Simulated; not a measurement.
# FePdC4N4: from a guess to a relaxed structure, part 2 of 4

Where does this trial cell of FePdC4N4 go when cell and atoms are let free?

DFT PBE, scalar-relativistic, plane waves, PAW. The steps go on from the part before.

## Step 3: A loose first relaxation

input.yaml reads:

```yaml
crystal:
  lattice:
    - [5.93285137, 0.0, 0.0]
    - [0.0, 5.93285137, 0.0]
    - [0.0, 0.0, 5.93285137]
  atoms:
    - { symbol: Fe, position: [0.5, 0.5, 0.5], spin: 4.0 }
    - { symbol: Pd, position: [0.0, 0.0, 0.0] }
    - { symbol: C, position: [0.18859478, 0.18859478, 0.18859478] }
    - { symbol: C, position: [0.18859478, 0.81140522, 0.81140522] }
    - { symbol: C, position: [0.81140522, 0.18859478, 0.81140522] }
    - { symbol: C, position: [0.81140522, 0.81140522, 0.18859478] }
    - { symbol: "N", position: [0.30245232, 0.30245232, 0.30245232] }
    - { symbol: "N", position: [0.30245232, 0.69754768, 0.69754768] }
    - { symbol: "N", position: [0.69754768, 0.30245232, 0.69754768] }
    - { symbol: "N", position: [0.69754768, 0.69754768, 0.30245232] }
basis:
  ecutwfc: 420
kpoints:
  mp_grid: { grid: [4, 4, 4] }
hamiltonian:
  xc: pbe
scf:
  occupations: { method: gaussian, width: 0.1 }
  lower_state_search: "off"
output:
  forces: true
  stress: true
  eigenvalues: true
  populations: true
magnetization:
  spin_polarized: true
relax:
  adjacent_minimum: "off"
  f_tol: 0.04
  max_steps: 70
  cell: { stress_tol: 0.4 }
```

Run with:

```
dft run input.yaml --threads 1 --pin off --max-ram 2560MiB --backend cpu --events-out ev --progress --plain --runs-dir out
```

Standard output:

```text
Warning: RAYON_NUM_THREADS=1 ignored (pool sized by the plan → 1); use --threads N
Engine: dft, x86_64-unknown-linux-gnu
Pseudopotentials: kind: paw
Pseudopotential: Fe, paw, valence charge 16, recommended cutoff 420 eV (normal), Fe.paw
Pseudopotential: Pd, paw, valence charge 18, recommended cutoff 420 eV (normal), Pd.paw
Pseudopotential: C, paw, valence charge 4, recommended cutoff 420 eV (normal), C.paw
Pseudopotential: N, paw, valence charge 5, recommended cutoff 420 eV (normal), N.paw
Functional definition: PBE
  parameter kappa = 0.804
  parameter beta = 0.06672455060314922
  exchange = pbe_x(kappa = kappa, mu = beta*pi^2/3)
  correlation = pbe_c(beta = beta)
Crystal: 10 atoms, lattice volume = 208.829 Å³
Basis set: ecut = 420 eV, 4067 PW (Γ), exchange–correlation on 80×80×80 points (8 copies of the dense FFT grid, shifted against one another)
Bands: 47, of which v1, the nominal top of the filled ones, is band 35 counted from 1 (34 counted from 0)
Symmetry: 24 space group operations
Space group: P-43m (ITA 215), of the structure as read, at distance tolerance 5.9e-5 Å
Magnetic group: BNS 215.70 (UNI 1572), of the structure as read, at distance tolerance 5.9e-5 Å
k-points: 10 of 64 (time reversal used)
Non-local potential: Fe, projectors of the file, l = 0: 3, l = 1: 2, l = 2: 3, l = 3: 1
Non-local potential: Pd, projectors of the file, l = 0: 2, l = 1: 2, l = 2: 2, l = 3: 1
Non-local potential: C, projectors of the file, l = 0: 2, l = 1: 2, l = 2: 1
Non-local potential: N, projectors of the file, l = 0: 2, l = 1: 2, l = 2: 1
PAW form: soft (Blöchl's): semilocal exchange-correlation on the pseudo side does not see the compensation charge
PAW one-centre angular grid: Fe, 590 points (default); XC on 64 Gauss nodes
PAW one-centre angular grid: Pd, 590 points (default); XC on 64 Gauss nodes
PAW one-centre angular grid: C, 110 points (default); XC on 64 Gauss nodes
PAW one-centre angular grid: N, 110 points (default); XC on 64 Gauss nodes
Initial density: superposition of atomic densities (chi_scale 0.1, normalization cell, long waves kept (reshape's long-wave potential 0.03 eV rms))
Starting moments: Σ|m| = 4 μB on 1 of 10 sites
Initial wavefunctions: pseudopotential atomic-orbital guess
Functional: x = pbe(κ = 0.804, μ = 0.2195149727645171), c = pbe(β = 0.06672455060314922)
SCF iter   1: F=—  HF=-14007.084519 eV  |F-HF|=—  |Δ(HF+E_count)|=         —  Δρ=2.37e-1 (↑9.01e-2 ↓2.37e-1)  dr2=2.92e2  dr2_m=1.80e1  M=0.000 μB ∫|m|=0.423 μB  β_m=0.30  ethr=3.10e-3  ⟨swp⟩=6.0  Hψ=3692  notcnv=0  defer=10
preconditioner: auto → Resta (q_TF=auto, 2.274 Å⁻¹)  ε∞=3.9  [insulator: Δε(μ)=1.328 eV  Ē_g=11.153 eV  σ=0.100 eV  W_gap=1.00  n_scr=32 (ndim 8)  ℏωp=18.9 eV  f_vac=0.262  D(μ)=0.00/eV (n_scr^D=0)  ε∞_Penn≈3.9]
spin=Collinear: Resta preconditioning applied to the charge; magnetization (m = ρ↑ − ρ↓) channel mixes plain (no charge-response kernel on spin).
SCF iter   2: F=—  HF=-14029.626918 eV  |F-HF|=—  |Δ(HF+E_count)|=    2.25e1  Δρ=2.85e-1 (↑2.85e-1 ↓1.09e-1)  dr2=4.29e2  dr2_m=1.73e1  M=1.698 μB ∫|m|=1.707 μB  β_m=0.30  ethr=3.10e-3  ⟨swp⟩=5.0  Hψ=2842  notcnv=0  defer=124
preconditioner: auto → none  [metal: Δε(μ)=0.020 eV  Ē_g=10.909 eV  σ=0.100 eV  W_gap=0.11  n_scr=32 (ndim 8)  ℏωp=17.4 eV  f_vac=0.271  D(μ)=14.40/eV (n_scr^D=170)]
SCF iter   3: F=—  HF=-13990.410608 eV  |F-HF|=—  |Δ(HF+E_count)|=    3.92e1  Δρ=5.77e-2 (↑3.92e-2 ↓5.77e-2)  dr2=2.86e1  dr2_m=3.82e-1  M=4.000 μB ∫|m|=4.638 μB  β_m=0.30  ethr=3.10e-3  ⟨swp⟩=3.9  Hψ=2571  notcnv=0  defer=26
SCF iter   4: F=—  HF=-13987.183083 eV  |F-HF|=—  |Δ(HF+E_count)|=    3.23e0  Δρ=3.69e-2 (↑1.69e-2 ↓3.69e-2)  dr2=5.44e0  dr2_m=3.30e-1  M=4.004 μB ∫|m|=4.880 μB  β_m=0.30  ethr=3.10e-3  ⟨swp⟩=2.6  Hψ=1987  notcnv=0  defer=103
SCF iter   5: F=—  HF=-13988.170040 eV  |F-HF|=—  |Δ(HF+E_count)|=   9.87e-1  Δρ=1.36e-1 (↑3.83e-2 ↓1.36e-1)  dr2=7.76e1  dr2_m=8.01e0  M=0.733 μB ∫|m|=2.279 μB  β_m=0.30  ethr=3.10e-3  ⟨swp⟩=2.8  Hψ=1961  notcnv=0  defer=104
SCF iter   6: F=—  HF=-13987.730208 eV  |F-HF|=—  |Δ(HF+E_count)|=   4.40e-1  Δρ=4.23e-2 (↑1.92e-2 ↓4.23e-2)  dr2=1.12e1  dr2_m=3.00e-1  M=4.000 μB ∫|m|=4.966 μB  β_m=0.30  ethr=3.10e-3  ⟨swp⟩=3.3  Hψ=2018  notcnv=0  defer=103
SCF iter   7: F=—  HF=-13987.144268 eV  |F-HF|=—  |Δ(HF+E_count)|=   5.86e-1  Δρ=2.99e-2 (↑9.75e-3 ↓2.99e-2)  dr2=5.13e0  dr2_m=2.11e-1  M=4.000 μB ∫|m|=4.995 μB  β_m=0.30  ethr=3.10e-3  ⟨swp⟩=2.0  Hψ=1214  notcnv=0  defer=103
SCF iter   8: F=—  HF=-13986.794195 eV  |F-HF|=—  |Δ(HF+E_count)|=   3.50e-1  Δρ=1.38e-2 (↑6.32e-3 ↓1.38e-2)  dr2=1.34e0  dr2_m=3.93e-2  M=4.000 μB ∫|m|=4.774 μB  β_m=0.30  ethr=3.10e-3  ⟨swp⟩=2.0  Hψ=988  notcnv=0  defer=103
SCF iter   9: F=—  HF=-13986.825031 eV  |F-HF|=—  |Δ(HF+E_count)|=   3.08e-2  Δρ=4.22e-2 (↑7.11e-3 ↓4.22e-2)  dr2=5.81e0  dr2_m=8.97e-1  M=3.010 μB ∫|m|=3.844 μB  β_m=0.30  ethr=1.91e-3  ⟨swp⟩=2.1  Hψ=1048  notcnv=0  defer=103
SCF iter  10: F=—  HF=-13986.754310 eV  |F-HF|=—  |Δ(HF+E_count)|=   7.07e-2  Δρ=8.04e-3 (↑5.37e-3 ↓8.04e-3)  dr2=5.38e-1  dr2_m=1.19e-2  M=4.000 μB ∫|m|=4.659 μB  β_m=0.30  ethr=1.91e-3  ⟨swp⟩=2.4  Hψ=1085  notcnv=0  defer=84
SCF iter  11: F=—  HF=-13986.734529 eV  |F-HF|=—  |Δ(HF+E_count)|=   1.98e-2  Δρ=4.46e-3 (↑4.46e-3 ↓1.71e-3)  dr2=9.05e-2  dr2_m=8.61e-3  M=3.984 μB ∫|m|=4.531 μB  β_m=0.30  ethr=7.69e-4  ⟨swp⟩=1.6  Hψ=1053  notcnv=0  defer=81
SCF iter  12: F=—  HF=-13986.736518 eV  |F-HF|=—  |Δ(HF+E_count)|=   1.99e-3  Δρ=3.69e-3 (↑3.69e-3 ↓1.60e-3)  dr2=1.63e-2  dr2_m=1.29e-2  M=3.964 μB ∫|m|=4.471 μB  β_m=0.30  ethr=1.29e-4  ⟨swp⟩=1.0  Hψ=859  notcnv=0  defer=81
Mixer restart at iter 12: flushing history
spin-set hold released at iteration 12 (the charge has settled, or the pull on large starting moments outlasts its swing): the magnetisation degrees of freedom join the quasi-Newton model from the next iteration; the mixer history was flushed
SCF iter  13: F=—  HF=-13986.792842 eV  |F-HF|=—  |Δ(HF+E_count)|=   5.63e-2  Δρ=2.82e-2 (↑4.66e-3 ↓2.82e-2)  dr2=2.62e0  dr2_m=4.03e-1  M=3.373 μB ∫|m|=3.999 μB  β_m=0.09  ethr=2.33e-5  ⟨swp⟩=2.0  Hψ=1490  notcnv=0  defer=81  recentre
SCF iter  14: F=—  HF=-13986.737604 eV  |F-HF|=—  |Δ(HF+E_count)|=   5.52e-2  Δρ=3.25e-3 (↑3.25e-3 ↓2.56e-3)  dr2=1.59e-3  dr2_m=1.61e-2  M=3.947 μB ∫|m|=4.442 μB  β_m=0.05  ethr=2.33e-5  ⟨swp⟩=2.1  Hψ=1482  notcnv=0  defer=81
SCF iter  15: F=—  HF=-13986.738874 eV  |F-HF|=—  |Δ(HF+E_count)|=   1.27e-3  Δρ=3.06e-3 (↑3.06e-3 ↓2.39e-3)  dr2=1.40e-3  dr2_m=1.42e-2  M=3.949 μB ∫|m|=4.438 μB  β_m=0.08  ethr=2.28e-6  ⟨swp⟩=1.4  Hψ=1046  notcnv=0  defer=75
SCF iter  16: F=—  HF=-13986.742178 eV  |F-HF|=—  |Δ(HF+E_count)|=   3.30e-3  Δρ=2.54e-3 (↑2.34e-3 ↓2.54e-3)  dr2=1.89e-4  dr2_m=1.13e-2  M=3.943 μB ∫|m|=4.412 μB  β_m=0.15  ethr=2.00e-6  ⟨swp⟩=1.5  Hψ=954  notcnv=0  defer=75
SCF iter  17: F=—  HF=-13986.747417 eV  |F-HF|=—  |Δ(HF+E_count)|=   5.24e-3  Δρ=2.18e-3 (↑6.94e-4 ↓2.18e-3)  dr2=8.31e-3  dr2_m=3.83e-3  M=3.941 μB ∫|m|=4.359 μB  β_m=0.60  ethr=2.69e-7  ⟨swp⟩=2.6  Hψ=1782  notcnv=0  defer=75
SCF iter  18: F=—  HF=-13986.747745 eV  |F-HF|=—  |Δ(HF+E_count)|=   3.28e-4  Δρ=1.47e-3 (↑4.20e-4 ↓1.47e-3)  dr2=7.59e-3  dr2_m=1.13e-3  M=3.946 μB ∫|m|=4.347 μB  β_m=0.80  ethr=2.69e-7  ⟨swp⟩=2.1  Hψ=1524  notcnv=0  defer=75
SCF iter  19: F=—  HF=-13986.747722 eV  |F-HF|=—  |Δ(HF+E_count)|=   2.30e-5  Δρ=9.91e-4 (↑1.83e-4 ↓9.91e-4)  dr2=3.19e-3  dr2_m=4.34e-4  M=3.950 μB ∫|m|=4.356 μB  β_m=0.60  ethr=2.69e-7  ⟨swp⟩=2.0  Hψ=1476  notcnv=0  defer=75
SCF iter  20: F=—  HF=-13986.747620 eV  |F-HF|=—  |Δ(HF+E_count)|=   1.02e-4  Δρ=5.72e-4 (↑2.37e-4 ↓5.72e-4)  dr2=1.38e-3  dr2_m=1.82e-4  M=3.953 μB ∫|m|=4.362 μB  β_m=0.64  ethr=2.69e-7  ⟨swp⟩=2.1  Hψ=1371  notcnv=0  defer=75
SCF iter  21: F=—  HF=-13986.747600 eV  |F-HF|=—  |Δ(HF+E_count)|=   1.95e-5  Δρ=7.01e-5 (↑5.99e-5 ↓7.01e-5)  dr2=3.23e-5  dr2_m=3.56e-6  M=3.956 μB ∫|m|=4.374 μB  β_m=0.63  ethr=2.69e-7  ⟨swp⟩=2.0  Hψ=1296  notcnv=0  defer=75
SCF iter  22: F=—  HF=-13986.747646 eV  |F-HF|=—  |Δ(HF+E_count)|=   4.56e-5  Δρ=1.95e-4 (↑5.50e-5 ↓1.95e-4)  dr2=1.75e-4  dr2_m=1.68e-5  M=3.953 μB ∫|m|=4.370 μB  β_m=0.63  ethr=4.61e-8  ⟨swp⟩=2.0  Hψ=1391  notcnv=0  defer=75
SCF iter  23: F=—  HF=-13986.747641 eV  |F-HF|=—  |Δ(HF+E_count)|=   4.82e-6  Δρ=8.27e-5 (↑1.36e-5 ↓8.27e-5)  dr2=2.35e-5  dr2_m=3.13e-6  M=3.955 μB ∫|m|=4.375 μB  β_m=0.48  ethr=4.61e-8  ⟨swp⟩=1.6  Hψ=906  notcnv=0  defer=75
SCF iter  24: F=—  HF=-13986.747640 eV  |F-HF|=—  |Δ(HF+E_count)|=   6.06e-7  Δρ=1.32e-5 (↑3.68e-6 ↓1.32e-5)  dr2=6.02e-7  dr2_m=8.76e-8  M=3.955 μB ∫|m|=4.374 μB  β_m=0.66  ethr=3.36e-8  ⟨swp⟩=1.0  Hψ=865  notcnv=0  defer=75
SCF iter  25: F=—  HF=-13986.747641 eV  |F-HF|=—  |Δ(HF+E_count)|=   1.10e-8  Δρ=7.68e-6 (↑1.91e-6 ↓7.68e-6)  dr2=2.19e-7  dr2_m=2.61e-8  M=3.955 μB ∫|m|=4.374 μB  β_m=0.61  ethr=8.61e-10  ⟨swp⟩=1.1  Hψ=868  notcnv=0  defer=75
SCF iter  26: F=-13986.747640 eV  HF=-13986.747641 eV  |F-HF|=2.29e-9  |Δ(HF+E_count)|=   1.75e-9  Δρ=1.35e-6 (↑5.26e-7 ↓1.35e-6)  dr2=3.27e-9  dr2_m=1.42e-9  M=3.955 μB ∫|m|=4.374 μB  ethr=1.43e-10  ⟨swp⟩=11.2  Hψ=3697  notcnv=0
SCF 1 converged in 26 iterations: F = -13986.747640 eV  dr2 = 3.27e-9
relax step   1: F+E_penalty+E_count = -13986.74764050 eV  Δ(F+E_penalty+E_count) = +0.000e0 eV  max|allowed force component| = 1.287e0 eV/Å  Δτ_max = 0.0000 Å  P = +1.262 GPa  Ω = 208.829 Å³  (26 SCF iters, dr2 threshold 1.00e-7 eV, accepted)
[... 20 lines left out ...]
relax step   2: F+E_penalty+E_count = -13987.17704486 eV  Δ(F+E_penalty+E_count) = -4.294e-1 eV  max|allowed force component| = 4.389e-1 eV/Å  Δτ_max = 0.0624 Å  P = -0.234 GPa  Ω = 207.906 Å³  energy of the carried Pulay correction = +1.675e-3 eV  (12 SCF iters, dr2 threshold 1.00e-6 eV, accepted)
[... 20 lines left out ...]
relax step   3: F+E_penalty+E_count = -13987.28272857 eV  Δ(F+E_penalty+E_count) = -1.057e-1 eV  max|allowed force component| = 4.294e-2 eV/Å  Δτ_max = 0.0540 Å  P = +0.595 GPa  Ω = 203.417 Å³  energy of the carried Pulay correction = +9.935e-3 eV  (14 SCF iters, dr2 threshold 1.00e-6 eV, accepted)
[... 18 lines left out ...]
relax step   4: F+E_penalty+E_count = -13987.28421248 eV  Δ(F+E_penalty+E_count) = -1.484e-3 eV  max|allowed force component| = 2.648e-2 eV/Å  Δτ_max = 0.0075 Å  P = +0.042 GPa  Ω = 205.301 Å³  energy of the carried Pulay correction = +6.446e-3 eV  (12 SCF iters, dr2 threshold 8.85e-7 eV, accepted)
[... 11 lines left out ...]
relax step   5: F+E_penalty+E_count = -13987.27862286 eV  Δ(F+E_penalty+E_count) = +5.590e-3 eV  max|allowed force component| = 2.633e-2 eV/Å  Δτ_max = 0.0000 Å  P = -0.000 GPa  Ω = 205.301 Å³  stress off target by 2.87e-4 GPa  SCF on the basis re-selected at this cell (its energy is not comparable with the rows above)  (7 SCF iters)
basis re-selected at this cell: Δ(F+E_penalty+E_count) = +5.590e-3 eV, ΔP = -0.042 GPa vs the last step (what re-selecting the basis moved, of the pressure what is left beyond the Pulay correction that the steps carried, after the strain that the cell walked since its last selection, with what the two solves' SCF thresholds leave and, on support functions, any second-order correction that the steps lacked; it is no measure of the basis error at this ecutwfc). This SCF's stress stands 2.87e-4 GPa from its target on what of the cell is left free (relax.cell.stress_tol is 4.00e-1 GPa) and its largest allowed force component is 2.63e-2 eV/Å (relax.f_tol is 4.00e-2 eV/Å): within both
SCF converged after 7 iterations
Magnetization: 3.9940 μB (36.9970 up, 33.0030 down)
Absolute magnetization: 4.4170 μB (∫|ρ↑−ρ↓|, with the PAW one-centre terms)
Spin contamination: 0.5710 ħ² per cell (⟨S²⟩ above its minimum at these occupations)
Per-site moments (μB) at R_I (Å): [(3.2635564038542277, 0.7879796435512103), (-0.06704071392255598, 0.8320294744722088), (0.020352479686435176, 0.48741474211262015), (0.02035247968643512, 0.4874147421126204), (0.02035247968643512, 0.4874147421126204), (0.020352479686435165, 0.4874147421126204), (0.01804132271832125, 0.48741474211262015), (0.01804132271832126, 0.4874147421126204), (0.01804132271832125, 0.4874147421126204), (0.018041322718321196, 0.4874147421126204)]
Free energy (F): -13987.278623 eV
Harris-Foulkes:  -13987.278623 eV  (|F-HF|=6.88e-10)
Internal energy: -13987.242650 eV  (E = F + TS)
E sigma→0 (E₀):  -13987.260636 eV
Entropy (-TS):   -0.035973 eV (-3.597 meV/atom)
Fermi energy:    1.113626 eV
--- Per-component energies (eV) ---
  E_band       = -1222.476414
  E_kinetic    = 1696.812051
  E_local      = -10290.492620  (includes V_loc(G=0)·N_el)
  E_nonlocal   = 739.362127
  E_hartree    = 4118.391501
  E_xc         = -700.005388
  E_vxc        = -880.275617  (∫ρ·V_xc dr)
  E_paw        = -6019.448432  (= ΣΔE_a)
  E_vpaw       = -724.666464  (= ΣTr[D̂ρ^β])
  E_aug_tail   = 0.001454  (compensation charges beyond the density's cutoff)
  E_ewald      = -3531.863344
  E_smearing   = -0.035973  (= −TS)
  E_closure    = 0.000000  (closes the sum)
  Σ components = -13987.278623   (vs F -13987.278623, Δ=0.00e0)
--- Forces (eV/Å), atoms counted from 1 ---
  atom   1  Fe     0.00000000     0.00000000     0.00000000
  atom   2  Pd     0.00000000     0.00000000    -0.00000000
  atom   3  C      0.02632587     0.02632587     0.02632587
  atom   4  C      0.02632587    -0.02632587    -0.02632587
  atom   5  C     -0.02632587     0.02632587    -0.02632587
  atom   6  C     -0.02632587    -0.02632587     0.02632587
  atom   7  N     -0.00589685    -0.00589685    -0.00589685
  atom   8  N     -0.00589685     0.00589685     0.00589685
  atom   9  N      0.00589685    -0.00589685     0.00589685
  atom  10  N      0.00589685     0.00589685    -0.00589685
  max |Σ_I F_I| component: 3.82e-17 eV/Å
--- Stress (GPa, compression-positive) ---
       -0.000287       0.000000       0.000000
        0.000000      -0.000287      -0.000000
        0.000000      -0.000000      -0.000287
  P = ⅓ Tr σ = -0.0003 GPa (-0.003 kbar)
--- Band table (eV; the first three rows and the last of 20) ---
  k-point 0 ↑: bands = ["-89.1867", "-83.6363", "-55.1870", "-55.1870", "-55.1870", "-49.3246", "-49.3246", "-49.3246", "-16.4192", "-16.2773", "-16.2773", "-16.2773", "-7.2076", "-6.5179", "-6.5179", "-6.5179", "-4.5274", "-4.2924", "-4.2924", "-4.2924", "-3.8090", "-3.8090", "-2.8380", "-2.8380", "-2.8380", "-2.2587", "-2.2587", "-2.1959", "-2.1959", "-2.1959", "-0.6666", "-0.6666", "-0.6004", "-0.6004", "-0.6004", "0.7967", "0.7967", "0.7967", "5.6600", "5.6600", "5.6600", "6.1752", "6.1752", "6.4861", "6.4861", "6.4861", "6.7480"]
[... 3 lines left out ...]
--- Relaxed structure (4 steps of the walk, 4 accepted, 1 SCFs on fresh bases) ---
  F+E_penalty+E_count = -13987.27862286 eV   max|allowed force component| = 2.633e-2 eV/Å   (the final SCF, on the basis selected at the relaxed cell)
  cell:  # Å, volume = 205.3014 Å³
    - [5.899256887011795, -2.0543252740130515e-33, -1.3032125957020294e-32]
    - [-1.861732279574328e-33, 5.899256887011795, 7.703719777548943e-34]
    - [-1.3032125957020294e-32, 3.85185988877447e-34, 5.899256887011795]
  atoms:
    - { symbol: Fe, position: [0.5000000000000001, 0.5000000000000001, 0.5000000000000001] }
    - { symbol: Pd, position: [-1.3157679427751273e-19, 6.725036151961867e-19, -1.0233750666028961e-19] }
    - { symbol: C, position: [0.1974043974282658, 0.1974043974282658, 0.1974043974282658] }
    - { symbol: C, position: [0.1974043974282658, 0.8025956025717345, 0.8025956025717345] }
    - { symbol: C, position: [0.8025956025717345, 0.1974043974282658, 0.8025956025717345] }
    - { symbol: C, position: [0.8025956025717345, 0.8025956025717345, 0.1974043974282658] }
    - { symbol: N, position: [0.3130467110920098, 0.3130467110920098, 0.3130467110920098] }
    - { symbol: N, position: [0.3130467110920098, 0.6869532889079903, 0.6869532889079903] }
    - { symbol: N, position: [0.6869532889079903, 0.3130467110920098, 0.6869532889079903] }
    - { symbol: N, position: [0.6869532889079903, 0.6869532889079903, 0.3130467110920098] }
--- Löwdin populations: 10 sites ---
  site symbol       q [e]    m [muB]
     0     Fe     14.6950     3.5564
     1     Pd     16.6489    -0.1029
     2      C      4.1740     0.0380
     3      C      4.1740     0.0380
     4      C      4.1740     0.0380
     5      C      4.1740     0.0380
     6      N      5.3149     0.0823
     7      N      5.3149     0.0823
     8      N      5.3149     0.0823
     9      N      5.3149     0.0823
  spilling = 0.010010 (of n_electrons = 70.000000)
```

Run time: 3 min. Hardware: 1 thread of Intel Xeon Platinum 8259CL at 2.50GHz (Skylake/Cascade Lake), shared host; peak memory 0.57 GiB.

Step by step:

```csv
step,energy from step 1 (eV/cell),largest force component (eV/Å),pressure (GPa),volume (Å³)
1,0.0000,1.2866,1.26,208.83
2,-0.4294,0.4389,-0.23,207.91
3,-0.5351,0.0429,0.60,203.42
4,-0.5366,0.0265,0.04,205.30
5,-0.5310,0.0263,0.00,205.30
```

Step 1 is the start. Step 5 repeats the geometry before it on a plane-wave basis chosen anew for that cell, so its energy need not be comparable with the rows above.

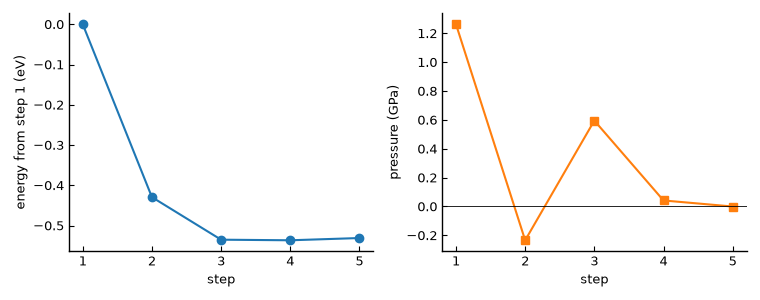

Energy and pressure along the relaxation.

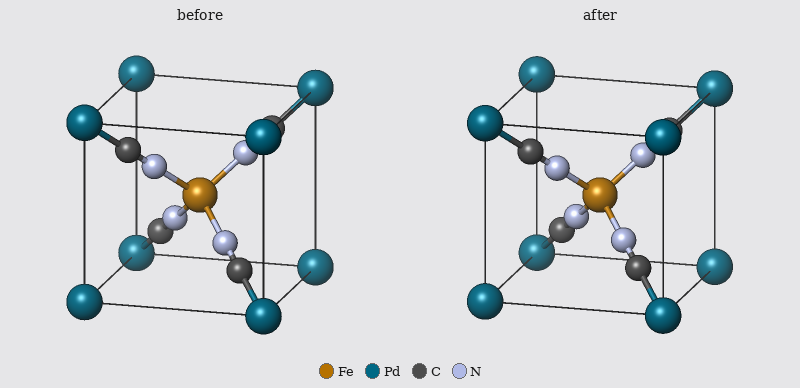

Before and after, at one scale.

|  | before | after | change |
| --- | --- | --- | --- |
| a (Å) | 5.933 | 5.899 | -0.6 % |
| b (Å) | 5.933 | 5.899 | -0.6 % |
| c (Å) | 5.933 | 5.899 | -0.6 % |
| volume (Å³/atom) | 20.88 | 20.53 | -1.7 % |
| shortest distance (Å) | 1.170 | 1.182 | +1.0 % |
| space group (0.01 Å) | P-43m | P-43m | same |

Forces and stress were held to the start's 24 operations: a distortion of lower symmetry was not tested.

Per atom:

```csv
atom,moment in the atom's sphere (μB),Löwdin electrons
Fe1,3.26,14.70
Pd2,-0.07,16.65
C3,0.02,4.17
C4,0.02,4.17
C5,0.02,4.17
C6,0.02,4.17
N7,0.02,5.31
N8,0.02,5.31
N9,0.02,5.31
N10,0.02,5.31
```

The Löwdin counts miss 0.70 of the 70 electrons, which the atomic orbitals do not span, so they are no charges.

(Continued in part 3 of 4.)
